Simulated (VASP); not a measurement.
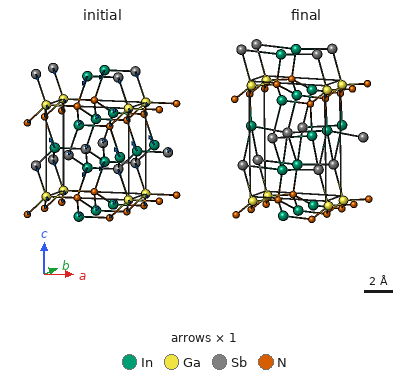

The structure of solid In$_{3}$GaSb$_{2}$N$_{2}$ (a generated structure, set up in Pm) before (left) and after (right) a relaxation, at one scale. The blue arrows give the displacements (the part carried along by the change of the cell is left out), at their true length.

The picture is a ball-and-stick view of the cell of the calculation, seen slightly off an axis.

The run lets cell and atoms move.

Level of theory: VASP 6.6.1, Kohn-Sham DFT of a periodic cell, PBE, VASP PAW PBE potentials, recommended.

Input
```
SYSTEM = In3GaSb2N2
PREC = Normal ; ENCUT = 520
EDIFF = 1E-4 ; ISMEAR = 0
SIGMA = 0.15 ; LREAL = .FALSE.
LASPH = .TRUE. ; NELM = 60
ALGO = Fast ; ISIF = 3
LWAVE = .FALSE. ; LCHARG = .FALSE.
GGA = PE ; IBRION = 2
NSW = 24 ; EDIFFG = -0.08
```

Run as
```bash
cat potpaw_PBE.64/In_d/POTCAR potpaw_PBE.64/Ga_d/POTCAR potpaw_PBE.64/Sb/POTCAR potpaw_PBE.64/N/POTCAR > POTCAR
mpirun -np 1 vasp_std > vasp.out
```

> Summarise the run.

The relaxation stopped without meeting its thresholds, so the last structure isn't shown to be converged. After 23 geometry steps the energy has fallen by 8.913 eV per cell of the calculation. The largest force component goes from 6.3 to 0.63 eV/Å. The pressure goes from 24.31 to 0.94 GPa. The atom that moves furthest relative to the cell is an In atom (0.87 Å along [−1 0 1]). By element the largest moves are In 0.87 Å, Sb 0.59 Å, Ga 0.38 Å, N 0.31 Å. The drawn cell changes as follows: a 6.360 → 5.857 Å (−7.9 %), b 3.895 → 3.404 Å (−12.6 %), c 6.750 → 8.509 Å (+26.1 %), β 90.0° → 91.8°; the volume changes by +1.4 %. Among the contacts that change: In–Sb 3.975 → 3.062 Å, In–Sb 2.386 → 3.192 Å, In–Sb 2.386 → 3.057 Å, In–Sb 2.386 → 2.902 Å. Bond angles that change, for instance: Sb–In–Sb 109.4° → 64.5°, In–Sb–In 109.4° → 64.5°, Sb–In–Sb 109.4° → 67.7°. The space group stays Pm (No. 6). It ran on 1 thread of Intel(R) Xeon(R) Platinum 8488C (Sapphire Rapids), on a shared host.

The PBE cell relaxation behind this (8 atoms in its input) lasted 16 min of wall time on one MPI rank of Intel Xeon Platinum 8488C (Sapphire Rapids). The machine was shared with other jobs, which can slow a run.
